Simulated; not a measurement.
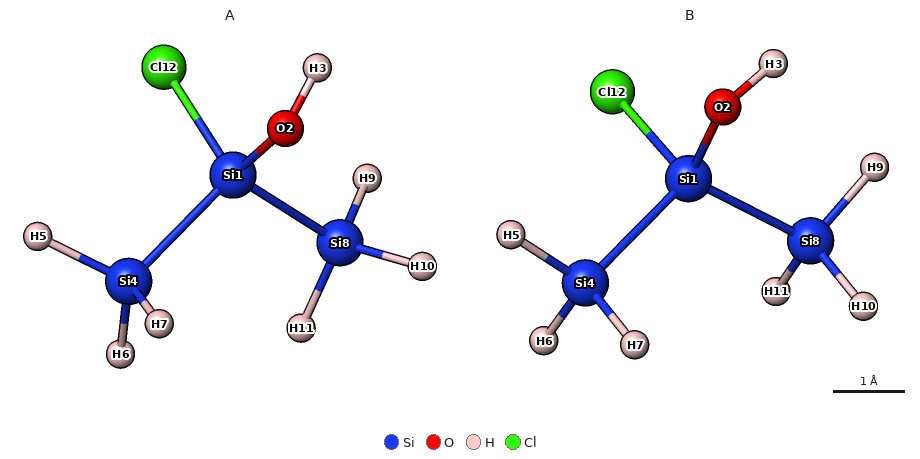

Two geometries of Si3H7OCl, drawn at one scale. One is the start of a relaxation, the other its converged end. The picture is a ball-and-stick view, seen at a tilt.

Level of theory: RKS revPBE/STO-3G. Settings: no spin polarisation; force threshold 0.02 eV/Å; at most 40 steps.

### Which of the two is the end point?

Structure B is the relaxed one. The run prepares the start of a later molecular dynamics calculation, from a guessed geometry. Over 18 accepted moves (19 points after the start) the energy falls by 0.318 eV. Largest force component: 1.4 eV/Å at the start, 0.01 eV/Å at the end. The line search rejected the trial step at point 6 of the run, counted from 0. The forces were under the threshold at step 7 (counted from 0), but the run went on from there. The largest move after the best rigid fit is that of H9, 0.93 Å. By element the largest moves are H 0.93 Å, Cl 0.57 Å, O 0.46 Å, Si 0.18 Å. Some distances before and after: Si1–Si8 2.218 → 2.292 Å, Si1–Si4 2.220 → 2.281 Å, Si1–O2 1.680 → 1.733 Å, Si1–Cl12 2.128 → 2.172 Å. Among the angles between lasting bonds that change: Si4–Si1–Si8 109.5° → 116.5°, Si1–O2–H3 109.5° → 104.1°, O2–Si1–Si8 109.5° → 114.2°. Among other motions, groups turn about Si1–Si8 by about 40°, Si1–Si4 by about 35°, Si1–O2 by about 25°. Cost: 81 s on 1 thread of Intel(R) Xeon(R) Platinum 8259CL CPU @ 2.50GHz (Skylake/Cascade Lake) (shared host), peak memory 0.15 GiB.

Limits of the set-up: STO-3G is a minimal basis, so the numbers are rough.
